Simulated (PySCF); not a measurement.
**C4H5GaS: NMR shifts at several levels of theory**

Aim: compute the NMR shifts of C4H5GaS (`[GaH2][c]1cccs1`) at several levels, and see how far they spread and what each costs.

Programs: PySCF 2.14.0, with density-fitted response routines of our own. Each step states its level of theory. These are calculated values for one molecule in the gas phase, unless marked as measured. Atoms count from 0, in the outputs and in this text.

1 further run of the same task is left out (for a known fault of the program).

## 1. Starting geometry

11 atoms, charge 0, multiplicity 1; geometry from: PBE0-D3(BJ)/def2-SVP.

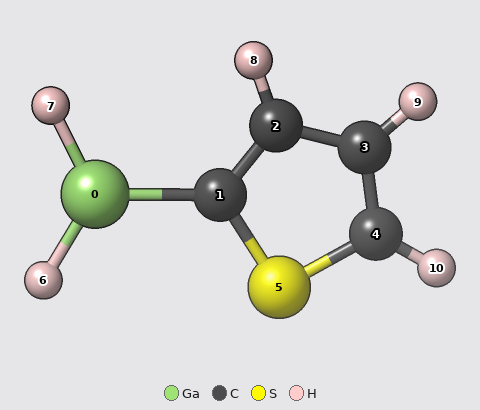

As it starts; gallium green, carbon dark grey, sulfur yellow, hydrogen pink, atoms numbered; sticks join atoms by distance.

## 2. Nuclear shieldings: PBE0/6-31G*

Job settings and geometry (Å):

```
{"job": {"kind": "nmr", "xc": "PBE0", "basis": "6-31G*", "pop": true}, "charge": 0, "multiplicity": 1}
Ga     2.483303     0.263791     0.012493
C      0.547843     0.213294    -0.048052
C     -0.282008    -0.854058     0.260793
C     -1.662994    -0.570128     0.113618
C     -1.884675     0.719818    -0.308619
S     -0.416519     1.568439    -0.521914
H      3.237981     1.579436    -0.379932
H      3.219943    -1.044992     0.462244
H      0.103592    -1.822311     0.587605
H     -2.464363    -1.283857     0.310231
H     -2.841962     1.203552    -0.502571
```

Method: GIAO PBE0/6-31G* NMR shielding, non-relativistic, gas phase.

The run is started by

```console
> OMP_NUM_THREADS=1 python probes_run.py task.json out
```

One launch serves the whole session: the jobs run in the order shown.

Standard output:

```text
coarse grid: 46816 points
cycle   1  E = -2477.5221011150  dE =  4.124e-01  |g| = 5.460e-01  |ddm| = 3.599e+00
cycle   2  E = -2477.4726940759  dE =  4.941e-02  |g| = 7.504e-01  |ddm| = 1.070e+00
cycle   3  E = -2477.5698663854  dE = -9.717e-02  |g| = 8.326e-02  |ddm| = 7.450e-01
cycle   4  E = -2477.5716588846  dE = -1.792e-03  |g| = 4.059e-02  |ddm| = 1.573e-01
cycle   5  E = -2477.5720627162  dE = -4.038e-04  |g| = 7.832e-03  |ddm| = 4.702e-02
cycle   6  E = -2477.5720750863  dE = -1.237e-05  |g| = 4.565e-03  |ddm| = 1.376e-02
cycle   7  E = -2477.5720805108  dE = -5.424e-06  |g| = 8.456e-04  |ddm| = 4.824e-03
final grid: 96728 points
cycle   8  E = -2477.5721445523  dE =  5.186e-07  |g| = 1.609e-03  |ddm| = 2.537e-03
cycle   9  E = -2477.5721423748  dE =  2.177e-06  |g| = 3.201e-03  |ddm| = 4.874e-03
cycle  10  E = -2477.5721452741  dE = -2.899e-06  |g| = 1.524e-04  |ddm| = 3.310e-03
cycle  11  E = -2477.5721452800  dE = -5.874e-09  |g| = 1.560e-05  |ddm| = 1.448e-04
cycle  12  E = -2477.5721452801  dE = -9.913e-11  |g| = 6.080e-06  |ddm| = 2.964e-05
converged SCF energy = -2477.5721452801

GIAO shielding tensors (ppm)
atom      isotropic    diamagn.    paramagn.     s11        s22        s33       span
  0 Ga    1463.204    2642.715   -1179.511   1374.744   1457.225   1557.645    182.901
  1 C       49.827     251.586    -201.759    -28.067     14.831    162.716    190.782
  2 C       59.486     256.087    -196.600    -17.096     44.037    151.518    168.613
  3 C       73.355     256.949    -183.595      0.222     59.218    160.624    160.402
  4 C       60.963     264.502    -203.538    -25.788     53.553    155.126    180.914
  5 S      304.512    1059.832    -755.320    190.380    302.445    420.710    230.330
  6 H       25.290      28.247      -2.957     20.170     20.249     35.450     15.279
  7 H       25.205      28.529      -3.324     19.908     20.227     35.482     15.574
  8 H       24.301      30.444      -6.143     20.212     24.419     28.271      8.060
  9 H       24.828      28.683      -3.855     21.362     25.355     27.766      6.404
 10 H       24.471      28.776      -4.305     21.481     24.668     27.265      5.784
```

Wall time 9.8 s (1 thread of Arm Neoverse V2, shared host); peak memory 0.62 GiB.

Shifts follow as δ = σ(reference) − σ, with reference shieldings (ppm) from runs at the same level and on the same kind of geometry: ¹H TMS 31.96, ¹³C TMS 194.1, ³³S CS2 546, ⁷¹Ga GaH4- 1880. The references are single molecules in the gas phase. Shifts against hydride references such as AlH4− lie on their own scale. Atoms listed in one row are averaged.

```tsv
atoms	environment	σ (ppm)	δ (ppm)
C1	substituted aromatic carbon next to the ring sulfur	49.8	144.3
C2	aromatic CH	59.5	134.7
C4	aromatic CH next to the ring sulfur	61.0	133.2
C3	aromatic CH	73.4	120.8
H8	hydrogen on an aromatic CH	24.30	7.66
H10	hydrogen on an aromatic CH next to the ring sulfur	24.47	7.49
H9	hydrogen on an aromatic CH	24.83	7.14
H6, H7	hydrogen on a Ga bonded to C	25.25	6.72
Ga0	Ga bonded to C, 2 H	1463	417
S5	aromatic ring sulfur	305	241
```

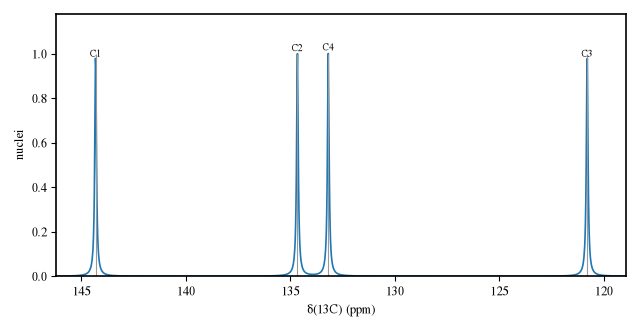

¹³C lines at the computed shifts, without couplings. Lines are broadened to a width of 0.09 ppm (Lorentzian).

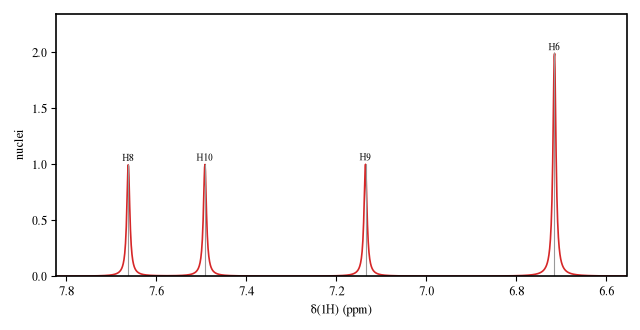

¹H lines at the computed shifts, without couplings. Lines are broadened to a width of 0.01 ppm (Lorentzian).

The run also stored atomic charges by several schemes (e):

```tsv
atoms	Mulliken	IAO	Hirshfeld	ESP fit
Ga0	-0.09	0.47	0.34	0.46
C1	-0.22	-0.45	-0.17	-0.13
C2	-0.14	-0.14	-0.05	-0.08
C3	-0.14	-0.18	-0.07	-0.26
C4	-0.40	-0.30	-0.07	-0.16
S5	0.32	0.36	0.08	-0.02
```

Mulliken charges:

```tsv
atom	value (e)
Ga0	-0.09
C1	-0.22
C2	-0.14
C3	-0.14
C4	-0.40
S5	0.32
H6	0.05
H7	0.04
H8	0.19
H9	0.18
H10	0.21
```

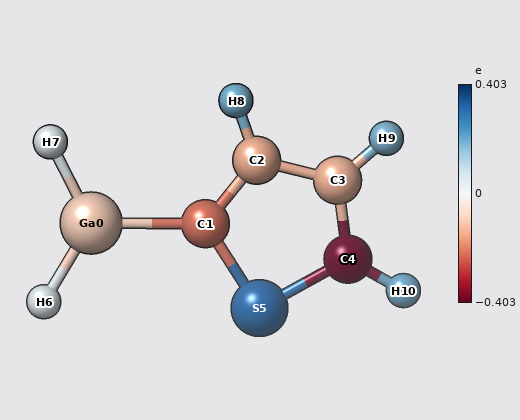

Mulliken charges, as colours on the atoms.

Mayer bond orders: Ga0–C1 1.06, C1–C2 1.54, C2–C3 1.33, C3–C4 1.59, C4–S5 1.18, S5–C1 1.10.

Ring of atoms C1, C2, C3, C4, S5: NICS(0) -13.6, NICS(1) -11.6, NICS(1)zz -29.3 ppm (means of both faces).

## 3. NMR shieldings: PBE0/def2-SVP

The job, as its differences from that of step 2:

```diff
@@ -1,2 +1,2 @@
-{"job": {"kind": "nmr", "xc": "PBE0", "basis": "6-31G*", "pop": true}, "charge": 0, "multiplicity": 1}
+{"job": {"kind": "nmr", "xc": "PBE0", "basis": "def2-SVP", "pop": true}, "charge": 0, "multiplicity": 1}
 Ga     2.483303     0.263791     0.012493
```

With the program's defaults for keys left out, this is: GIAO PBE0/def2-SVP NMR shielding, non-relativistic, gas phase.

Standard output:

```text
coarse grid: 46816 points
cycle   1  E = -2477.3480107773  dE =  3.432e-01  |g| = 5.162e-01  |ddm| = 3.819e+00
cycle   2  E = -2477.3062118475  dE =  4.180e-02  |g| = 6.916e-01  |ddm| = 9.949e-01
cycle   3  E = -2477.3912819365  dE = -8.507e-02  |g| = 8.615e-02  |ddm| = 6.978e-01
cycle   4  E = -2477.3932618771  dE = -1.980e-03  |g| = 3.818e-02  |ddm| = 1.661e-01
cycle   5  E = -2477.3936118637  dE = -3.500e-04  |g| = 7.205e-03  |ddm| = 4.628e-02
cycle   6  E = -2477.3936220737  dE = -1.021e-05  |g| = 4.370e-03  |ddm| = 1.319e-02
cycle   7  E = -2477.3936271295  dE = -5.056e-06  |g| = 7.890e-04  |ddm| = 4.830e-03
final grid: 96728 points
cycle   8  E = -2477.3936692811  dE =  4.421e-07  |g| = 1.490e-03  |ddm| = 2.539e-03
cycle   9  E = -2477.3936674392  dE =  1.842e-06  |g| = 2.950e-03  |ddm| = 4.728e-03
cycle  10  E = -2477.3936698972  dE = -2.458e-06  |g| = 1.533e-04  |ddm| = 3.216e-03
cycle  11  E = -2477.3936699035  dE = -6.222e-09  |g| = 1.160e-05  |ddm| = 1.528e-04
cycle  12  E = -2477.3936699035  dE = -4.366e-11  |g| = 6.096e-06  |ddm| = 2.758e-05
converged SCF energy = -2477.3936699035

GIAO shielding tensors (ppm)
atom      isotropic    diamagn.    paramagn.     s11        s22        s33       span
  0 Ga    1401.176    2636.394   -1235.218   1246.518   1416.265   1540.743    294.224
  1 C       45.128     253.445    -208.316    -33.425      5.681    163.128    196.553
  2 C       55.872     249.671    -193.799    -23.706     39.210    152.113    175.820
  3 C       69.365     250.056    -180.691     -7.500     53.698    161.898    169.398
  4 C       55.987     256.666    -200.679    -34.883     48.561    154.285    189.168
  5 S      308.610    1056.580    -747.970    193.350    282.628    449.850    256.500
  6 H       25.146      27.797      -2.651     19.923     20.769     34.745     14.822
  7 H       25.064      27.928      -2.865     20.023     20.246     34.922     14.898
  8 H       23.756      31.435      -7.679     19.845     23.532     27.891      8.046
  9 H       24.204      29.584      -5.380     21.023     24.625     26.963      5.940
 10 H       23.848      29.932      -6.084     21.131     23.423     26.991      5.859
```

Run time: 10 s. Hardware: 1 thread of Arm Neoverse V2, shared host; peak memory 0.74 GiB.

In short: δ C1 148.6, C2 137.8, C4 137.7, C3 124.4, H8 7.59, H10 7.49 ppm.

## 4. Nuclear shieldings: PBE0/def2-TZVP

The job, as its differences from that of step 3:

```diff
@@ -1,2 +1,2 @@
-{"job": {"kind": "nmr", "xc": "PBE0", "basis": "def2-SVP", "pop": true}, "charge": 0, "multiplicity": 1}
+{"job": {"kind": "nmr", "xc": "PBE0", "basis": "def2-TZVP", "pop": true}, "charge": 0, "multiplicity": 1}
 Ga     2.483303     0.263791     0.012493
```

Method: GIAO PBE0/def2-TZVP NMR shielding, non-relativistic, gas phase.

Standard output:

```text
coarse grid: 46816 points
cycle   1  E = -2477.8740526370  dE =  4.039e-01  |g| = 7.796e-01  |ddm| = 2.958e+00
cycle   2  E = -2477.7899991497  dE =  8.405e-02  |g| = 1.092e+00  |ddm| = 1.067e+00
cycle   3  E = -2477.9414831544  dE = -1.515e-01  |g| = 1.074e-01  |ddm| = 7.094e-01
cycle   4  E = -2477.9441884826  dE = -2.705e-03  |g| = 5.559e-02  |ddm| = 1.347e-01
cycle   5  E = -2477.9449425716  dE = -7.541e-04  |g| = 9.912e-03  |ddm| = 4.914e-02
cycle   6  E = -2477.9449624291  dE = -1.986e-05  |g| = 5.042e-03  |ddm| = 1.007e-02
cycle   7  E = -2477.9449685802  dE = -6.151e-06  |g| = 8.718e-04  |ddm| = 3.600e-03
final grid: 96728 points
cycle   8  E = -2477.9449760726  dE =  5.589e-07  |g| = 1.690e-03  |ddm| = 3.749e-03
cycle   9  E = -2477.9449733846  dE =  2.688e-06  |g| = 3.543e-03  |ddm| = 3.892e-03
cycle  10  E = -2477.9449768533  dE = -3.469e-06  |g| = 1.157e-04  |ddm| = 2.676e-03
cycle  11  E = -2477.9449768558  dE = -2.571e-09  |g| = 2.590e-05  |ddm| = 9.448e-05
cycle  12  E = -2477.9449768560  dE = -1.219e-10  |g| = 7.932e-06  |ddm| = 2.701e-05
converged SCF energy = -2477.9449768560

GIAO shielding tensors (ppm)
atom      isotropic    diamagn.    paramagn.     s11        s22        s33       span
  0 Ga    1272.698    2642.092   -1369.394   1129.967   1249.545   1438.582    308.615
  1 C       32.432     249.055    -216.623    -51.848     -9.296    158.439    210.287
  2 C       40.210     255.732    -215.522    -47.260     25.324    142.568    189.827
  3 C       54.165     254.938    -200.772    -31.672     41.421    152.747    184.418
  4 C       43.457     255.067    -211.610    -54.618     39.051    145.939    200.558
  5 S      192.799    1055.196    -862.397     57.741    175.154    345.503    287.762
  6 H       25.222      27.803      -2.580     19.981     21.015     34.671     14.690
  7 H       25.168      27.946      -2.778     20.190     20.531     34.783     14.593
  8 H       23.594      31.674      -8.080     20.319     22.857     27.607      7.288
  9 H       23.974      29.458      -5.484     21.210     24.125     26.586      5.376
 10 H       23.513      28.544      -5.031     21.077     22.904     26.559      5.482
```

Wall time 27 s (1 thread of Arm Neoverse V2, shared host); peak memory 1 GiB.

Key values: δ C1 154.2, C2 146.4, C4 143.2, C3 132.5, H10 7.97, H8 7.89 ppm.

## 5. NMR shieldings: PBE0/cc-pVDZ

The job, as its differences from that of step 4:

```diff
@@ -1,2 +1,2 @@
-{"job": {"kind": "nmr", "xc": "PBE0", "basis": "def2-TZVP", "pop": true}, "charge": 0, "multiplicity": 1}
+{"job": {"kind": "nmr", "xc": "PBE0", "basis": "cc-pVDZ", "pop": true}, "charge": 0, "multiplicity": 1}
 Ga     2.483303     0.263791     0.012493
```

Level: GIAO PBE0/cc-pVDZ NMR shielding, non-relativistic, gas phase.

Standard output:

```text
coarse grid: 46816 points
cycle   1  E = -2477.8208710974  dE =  4.345e-01  |g| = 3.452e-01  |ddm| = 6.687e+00
cycle   2  E = -2477.7917183696  dE =  2.915e-02  |g| = 4.654e-01  |ddm| = 1.684e+00
cycle   3  E = -2477.8525823792  dE = -6.086e-02  |g| = 8.585e-02  |ddm| = 9.505e-01
cycle   4  E = -2477.8546589470  dE = -2.077e-03  |g| = 2.889e-02  |ddm| = 2.062e-01
cycle   5  E = -2477.8548816363  dE = -2.227e-04  |g| = 1.087e-02  |ddm| = 7.053e-02
cycle   6  E = -2477.8549113618  dE = -2.973e-05  |g| = 3.573e-03  |ddm| = 2.067e-02
cycle   7  E = -2477.8549145832  dE = -3.221e-06  |g| = 1.064e-03  |ddm| = 7.131e-03
final grid: 96728 points
cycle   8  E = -2477.8549743247  dE =  9.095e-07  |g| = 2.088e-03  |ddm| = 5.302e-03
cycle   9  E = -2477.8549704450  dE =  3.880e-06  |g| = 4.237e-03  |ddm| = 9.548e-03
cycle  10  E = -2477.8549755694  dE = -5.124e-06  |g| = 1.759e-04  |ddm| = 6.336e-03
cycle  11  E = -2477.8549755774  dE = -7.992e-09  |g| = 3.089e-05  |ddm| = 2.941e-04
cycle  12  E = -2477.8549755776  dE = -2.574e-10  |g| = 6.609e-06  |ddm| = 6.981e-05
converged SCF energy = -2477.8549755776

GIAO shielding tensors (ppm)
atom      isotropic    diamagn.    paramagn.     s11        s22        s33       span
  0 Ga    1469.451    2638.809   -1169.358   1334.650   1449.341   1624.361    289.711
  1 C       46.577     249.228    -202.651    -32.572      8.741    163.563    196.135
  2 C       57.317     252.156    -194.840    -23.255     42.332    152.873    176.129
  3 C       70.632     252.062    -181.430     -7.567     57.296    162.168    169.735
  4 C       58.104     258.312    -200.208    -34.048     52.348    156.010    190.058
  5 S      307.301    1059.454    -752.153    186.596    290.887    444.420    257.825
  6 H       25.028      27.991      -2.964     19.779     20.522     34.782     15.003
  7 H       24.966      28.233      -3.267     19.930     20.058     34.909     14.979
  8 H       23.618      31.435      -7.817     19.939     23.149     27.765      7.827
  9 H       24.056      29.666      -5.610     20.995     24.361     26.813      5.818
 10 H       23.606      30.001      -6.394     20.908     23.298     26.613      5.705
```

It took 11 s on 1 thread of Arm Neoverse V2, shared host; peak memory 0.72 GiB.

In short: δ C1 150.2, C2 139.4, C4 138.7, C3 126.1, H10 7.68, H8 7.67 ppm.

(Continued in part 2 of 2.)
